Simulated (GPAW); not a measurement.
# Eigenchannels: C chain with an Al atom on top of one atom

The transmission of a C chain with an Al atom on top of one atom is taken apart here into eigenchannels, independent ways through the junction (PBE in GPAW, DZP basis). They are numbered by size at each energy, so that one number can stand for different waves at different energies. The atoms stand where they were built, without relaxation. Both spins are treated alike.

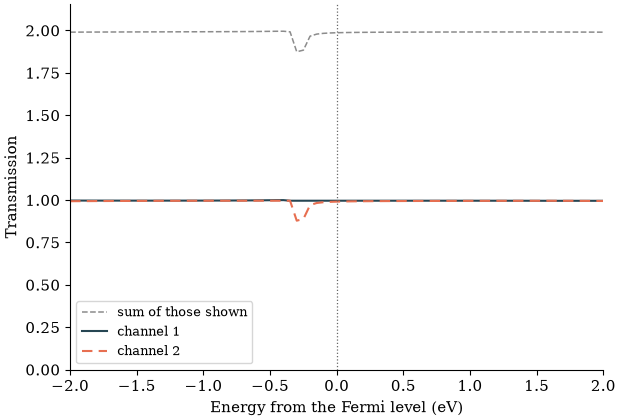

At the Fermi level channel 1, channel 2 and channel 3 pass 1.00, 0.99 and 0.00 of an electron wave for each spin. The leads are straight, evenly spaced chains, which a free chain of such atoms needn't be.

Unless a measurement is named, the values are calculated.

Run time: 21 s on 1 thread of Arm Neoverse V2, shared host (GPAW, transmission, PBE, LCAO, AlC13, 14 atoms, k-mesh 1×1×5, basis dzp, transverse mesh 1×1).
